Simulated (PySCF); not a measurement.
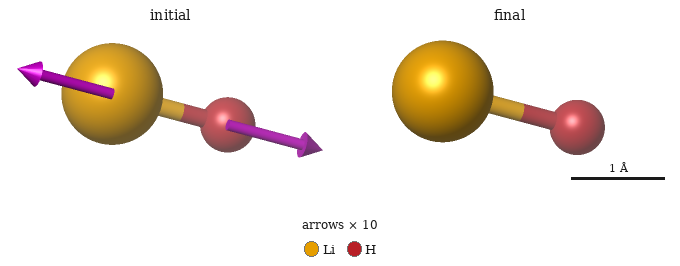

The structure of LiH before (left) and after (right) a relaxation, at one scale. The purple arrows give the displacements, magnified 10 times.

Style: ball-and-stick. Shown from a free direction.

The start comes from GFN2-xTB.

Method: PBE0-D3(BJ)/def2-SVP geometry optimisation, gas phase (PySCF). 

**What changed between the two?**

Over 4 geometry steps the energy falls by 0.224 eV. The largest force component goes from 2.3 to 0.00072 eV/Å. The largest moves after the best rigid fit, 0.11 Å, are those of Li and H atoms. By element the largest moves are Li 0.11 Å, H 0.11 Å. Some distances before and after: H–Li 1.371 → 1.598 Å.

The PBE0-D3(BJ)/def2-SVP geometry optimisation behind this (2 atoms in its input) took 0.7 s on one thread (processor not recorded).
